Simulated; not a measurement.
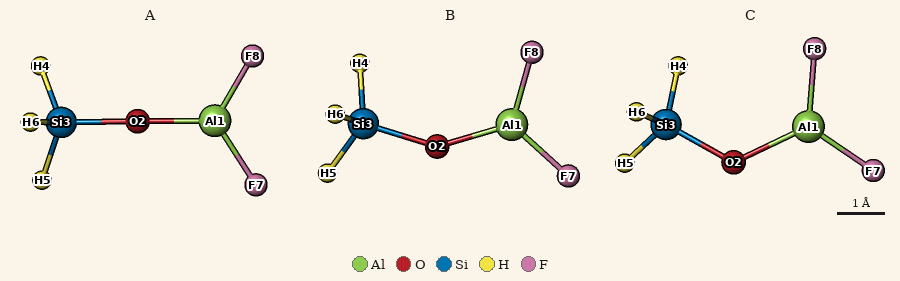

3 geometries from one relaxation of AlSiH3OF2, in shuffled order. The picture is a ball-and-stick view, seen at a tilt.

The run prepares the start of a later molecular dynamics calculation, from a guessed geometry.

All numbers below come from RKS LDA/def2-SVP. Set-up: no spin polarisation; force threshold 0.02 eV/Å; at most 40 steps.

Q: Put them in the order of the run, from the start to the converged end.

A: C, B, A. They are steps 0, 5, 19, at +0.335 eV, +0.029 eV relative to the last. The energy falls by 0.335 eV in 16 accepted moves (19 points after the start). The largest force component goes from 2.2 to 0.0005 eV/Å. The line search rejected the trial steps at points 8, 10, 18 of the run, counted from 0. The forces were under the threshold at step 14 (counted from 0), but the run went on from there. The largest move after the best rigid fit is that of O2, 0.89 Å. Largest moves by element: O 0.89 Å, F 0.85 Å, H 0.82 Å, Al 0.19 Å, Si 0.12 Å. Among the contacts that change: Al1–O2 1.780 → 1.666 Å, Al1–F7 1.690 → 1.644 Å, Si3–H4 1.460 → 1.506 Å, O2–Si3 1.680 → 1.650 Å. Bond angles that change, for instance: Al1–O2–Si3 125.0° → 179.2°, F7–Al1–F8 120.0° → 117.8°.

Cost: the LDA/def2-SVP relaxation behind this (8 atoms in its input) took 51 s on one thread of Arm Neoverse V1, with a peak memory of 0.14 GiB. Command: `dft run input.yaml --threads 1 --pin off --max-ram 2048MiB --backend cpu --events-out ev --progress --plain --runs-dir out`. The host was shared, and the program was a development build.
